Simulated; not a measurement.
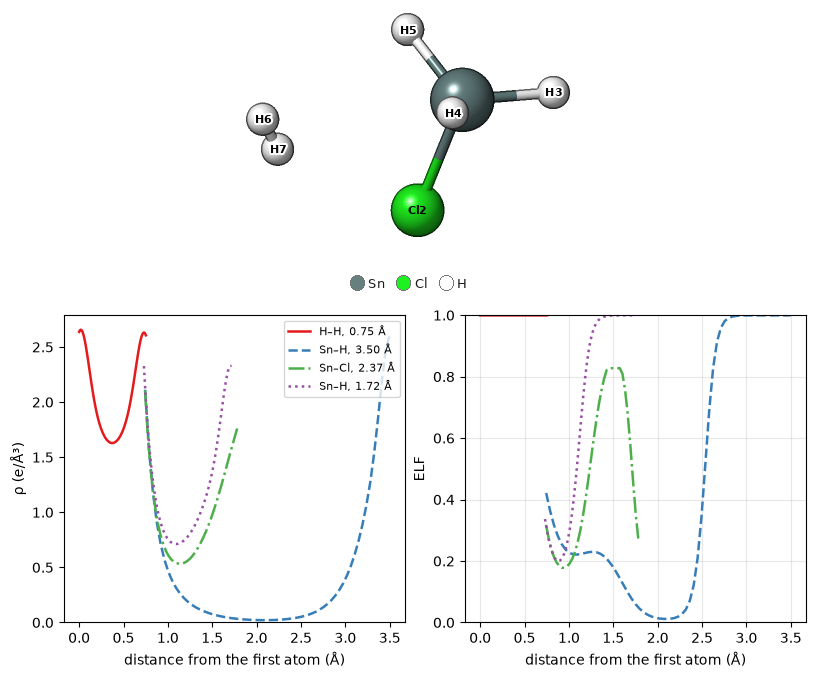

The picture shows: ClH3Sn···H2. Electron density and electron localisation function along straight lines between neighbouring atoms. The curves leave out the atomic cores. The structure is drawn too.

Core potentials replace the inner electrons of Sn.

These are results of RKS PBE-D4/def2-mTZVP, not measurements.

```yaml
atoms:
  - { symbol: Sn, position_ang: [0.4177, 0.0000, -0.1044] }
  - { symbol: Cl, position_ang: [0.5523, 0.0000, 2.2664] }
  - { symbol: H, position_ang: [2.0454, 0.0000, -0.6564] }
  - { symbol: H, position_ang: [-0.4317, 1.4327, -0.5247] }
  - { symbol: H, position_ang: [-0.4317, -1.4327, -0.5247] }
  - { symbol: H, position_ang: [-3.1235, 0.0000, 1.1686] }
  - { symbol: H, position_ang: [-2.5844, 0.0000, 1.6930] }
```

Question: Compare the contacts.

Answer: H–H (0.75 Å): ρ is about 1.6 e/Å³ halfway; the ELF peaks at about 1 between the atoms.
Sn1···H7 (3.50 Å): the density falls to about 0.02 e/Å³ on the way; the ELF dips to about 0 between them: a non-bonded, intermolecular contact.
Sn–Cl (2.37 Å): ρ is about 0.54 e/Å³ halfway; the ELF peaks at about 0.85 in the valence shell of Cl, 0.9 Å from its nucleus, and drops to about 0.20 between the two atoms.
Sn–H (1.72 Å): ρ at the midpoint is about 1.1 e/Å³; the ELF climbs to about 1 towards the hydrogen.

Time and hardware: the PBE-D4/def2-mTZVP relaxation behind this (7 atoms in its input) took 10 s (wall time) on one thread of AMD EPYC 7R43 (Zen 3), with a peak memory of 0.14 GiB. The command was `dft run input.yaml --threads 1 --pin off --max-ram 2048MiB --backend cpu --events-out ev --progress --plain --runs-dir out`. The host was shared with other jobs. The program was a development build.
